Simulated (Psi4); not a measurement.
**DSD-PBEP86/def2-TZVPPD (density fitting for correlation) run of [NO2]− (nitrite)**

Aim: the vertical singlet–triplet gap of [NO2]− (nitrite) at DSD-PBEP86/def2-TZVPPD (density fitting for correlation), from 2 runs. 

The results are computed with Psi4 1.11.

## (1) Starting point

[NO2]− has 3 atoms, charge -1, and is taken as a singlet. SMILES: `O=N[O-]`. The shape is that of a PBE0-D4/def2-TZVPD optimisation.

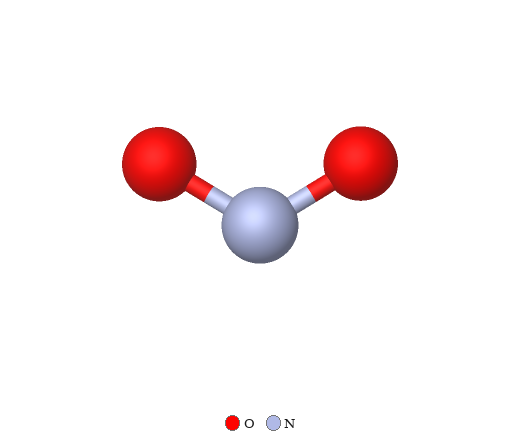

The structure, seen from a chosen angle (oxygen red, nitrogen light blue).

## (2) A single-point energy at DSD-PBEP86/def2-TZVPPD (density fitting for correlation)

Contents of no2.xyz:

```xyz
3
NO2
O      0.322840     0.992650     0.287620
N      0.325750    -0.245400     0.151990
O     -0.648590    -0.747260    -0.439610
```

Contents of no2_ase.py:

```python
import numpy as np
from ase.calculators.psi4 import Psi4
from ase.io import read

a = read('no2.xyz')
calc = Psi4(atoms=a, method='dsd-pbep86', basis='def2-TZVPPD', memory='2200MB', num_threads=1, charge=-1, multiplicity=1, label='calc', reference='rks')
calc.psi4.set_options({'puream': True, 'e_convergence': 1e-09, 'd_convergence': 1e-08, 'scf_type': 'pk', 'dft_radial_points': 99, 'dft_spherical_points': 590, 'num_frozen_docc': 3})
a.calc = calc

print(f'energy: {a.get_potential_energy():.6f} eV')
```

Command:

```bash
$ python no2_ase.py
```

calc.dat:

```text
[...]
  Running in c1 symmetry.
[...]
  Nuclear repulsion =   63.552463700874917
[...]
  Multiplicity = 1
[...]
  Nalpha       = 12
  Nbeta        = 12
[...]
    Number of basis functions: 117
[...]
   @RKS iter   1:  -204.45944537732021   -6.74289e-01   4.83352e-03 ADIIS/DIIS
[...]
   @RKS iter  12:  -204.57933830932021   -2.61480e-12   2.24415e-09 DIIS
[...]
    Orbital Energies [Eh]
    ---------------------
    Doubly Occupied:
       1A    -19.823837     2A    -19.823799     3A    -15.046924
       4A     -1.167645     5A     -0.974897     6A     -0.533116
       7A     -0.370490     8A     -0.369039     9A     -0.343331
      10A     -0.155228    11A     -0.147725    12A     -0.100363
[...]
  @RKS Final Energy:  -204.57933830932021
   => Energetics <=
    Nuclear Repulsion Energy =             63.5524637008749167
    One-Electron Energy =                -413.6231248470450055
    Two-Electron Energy =                 152.3835351090267238
    DFT Exchange-Correlation Energy =      -6.8922122721768302
    Empirical Dispersion Energy =           0.0000000000000000
    VV10 Nonlocal Energy =                  0.0000000000000000
    Total Energy =                       -204.5793383093202067
[...]
 Multipole Moments:
 ------------------------------------------------------------------------------------
     Multipole            Electronic (a.u.)      Nuclear  (a.u.)        Total (a.u.)
 ------------------------------------------------------------------------------------
 L = 1.  Multiply by 2.5417464519 to convert [e a0] to [Debye]
 Dipole X            :          0.1567692           -0.0024168            0.1543524
 Dipole Y            :         -0.1180692            0.0018206           -0.1162486
 Dipole Z            :          0.0731494           -0.0011276            0.0720218
 Magnitude           :                                                    0.2062172
[...]
```

The script printed:

```text
energy: -5576.850601 eV
```

Run time: 17 s. Hardware: 1 thread of Intel Xeon Platinum 8259CL at 2.50GHz (Skylake/Cascade Lake), shared host; peak memory 0.71 GiB.

## (3) The triplet

Contents of no2.json:

```json
{
  "schema_name": "qcschema_input",
  "schema_version": 1,
  "molecule": {
    "schema_name": "qcschema_molecule",
    "schema_version": 2,
    "symbols": ["O", "N", "O"],
    "geometry": [0.61007918, 1.87583664, 0.54352303, 0.61557829, -0.46373879, 0.28721947, -1.22565747, -1.41211674, -0.8307425],
    "molecular_charge": -1,
    "molecular_multiplicity": 3,
    "fix_symmetry": "c1",
    "fix_com": true,
    "fix_orientation": true
  },
  "driver": "energy",
  "model": {
    "method": "dsd-pbep86",
    "basis": "def2-TZVPPD"
  },
  "keywords": {
    "reference": "uks",
    "puream": true,
    "e_convergence": 1e-09,
    "d_convergence": 1e-08,
    "scf_type": "pk",
    "dft_radial_points": 99,
    "dft_spherical_points": 590,
    "num_frozen_docc": 3,
    "maxiter": 100
  }
}
```

Command:

```bash
$ psi4 --qcschema no2.json -n 1 --memory 2200MB
```

stdout:

```text
[...]
  Running in c1 symmetry.
[...]
  Nuclear repulsion =   63.552463687513523
[...]
  Multiplicity = 3
[...]
  Nalpha       = 13
  Nbeta        = 11
[...]
    Number of basis functions: 117
[...]
   @UKS iter   1:  -204.38682937109479   -6.01674e-01   4.58725e-03 DIIS/ADIIS
[...]
   @UKS iter  15:  -204.50408309252748   -8.49809e-12   6.31340e-09 DIIS
[...]
   @S^2 Observed:                2.034809050E+00
[...]
    Orbital Energies [Eh]
    ---------------------
    Alpha Occupied:
       1A    -19.825685     2A    -19.825664     3A    -15.016612
       4A     -1.181317     5A     -0.991909     6A     -0.584013
       7A     -0.414709     8A     -0.394481     9A     -0.383184
      10A     -0.213714    11A     -0.172170    12A     -0.154208
      13A     -0.025966
    Alpha Virtual:
      14A      0.227004    15A      0.231460    16A      0.267240
      17A      0.273801    18A      0.295031    19A      0.298065
      20A      0.315739    21A      0.400525    22A      0.425990
      23A      0.556248    24A      0.559395    25A      0.618944
[...]
  @UKS Final Energy:  -204.50408309252748
   => Energetics <=
    Nuclear Repulsion Energy =             63.5524636875135229
    One-Electron Energy =                -413.7706544593878561
    Two-Electron Energy =                 152.6213444553539489
    DFT Exchange-Correlation Energy =      -6.9072367760071085
    Empirical Dispersion Energy =           0.0000000000000000
    VV10 Nonlocal Energy =                  0.0000000000000000
    Total Energy =                       -204.5040830925274804
  UHF NO Occupations:
  HONO-2 :   11  A 1.9924923
  HONO-1 :   12  A 1.0000000
[...]
 Multipole Moments:
 ------------------------------------------------------------------------------------
     Multipole            Electronic (a.u.)      Nuclear  (a.u.)        Total (a.u.)
 ------------------------------------------------------------------------------------
 L = 1.  Multiply by 2.5417464519 to convert [e a0] to [Debye]
 Dipole X            :          0.8462774           -0.6155783            0.2306991
 Dipole Y            :         -0.6373457            0.4635877           -0.1737580
 Dipole Z            :          0.3948632           -0.2872195            0.1076438
 Magnitude           :                                                    0.3082225
[...]
```

The result, in JSON:

```text
{
 "driver": "energy",
 "model": {
  "method": "dsd-pbep86",
  "basis": "def2-TZVPPD"
 },
 "success": true,
 "return_result": -204.84640150150375,
 "properties": {
  "calcinfo_nbasis": 117,
  "calcinfo_nmo": 117,
  "calcinfo_nalpha": 13,
  "calcinfo_nbeta": 11,
  "calcinfo_natom": 3,
  "nuclear_repulsion_energy": 63.55246368751352,
  "return_energy": -204.84640150150375,
  "scf_one_electron_energy": -413.77065445938786,
  "scf_two_electron_energy": 152.62134445535395,
  "scf_xc_energy": -6.9072367760071085,
  "scf_dipole_moment": [0.23069910213573797, -0.17375804747122003, 0.10764377446551149],
  "scf_total_energy": -204.50408309252748,
  "scf_iterations": 15
 }
}
```

It took 27 s on 1 thread of Intel Xeon Platinum 8259CL at 2.50GHz (Skylake/Cascade Lake), shared host; peak memory 0.7 GiB.

## (4) What came out

Level: DSD-PBEP86/def2-TZVPPD (density fitting for correlation), 3 core orbitals frozen.

| quantity | value |
| --- | --- |
| singlet: total energy | -204.94548 Eh |
| singlet: HOMO energy (SCF part's orbitals) | -2.73 eV |
| singlet: LUMO energy (SCF part's orbitals) | 6.15 eV |
| singlet: HOMO–LUMO gap (to an unbound level, set by the basis) | 8.88 eV |
| triplet: total energy | -204.84640 Eh |
| triplet: HOMO energy (SCF part's orbitals) (highest over α and β) | -0.71 eV |
| triplet: LUMO energy (SCF part's orbitals) (lowest over α and β) | 5.69 eV |
| triplet: ⟨S²⟩ | 2.035 |
| vertical energy of the triplet above the singlet | 2.696 eV |

At this shape the triplet lies 2.70 eV (62 kcal/mol) above the singlet.
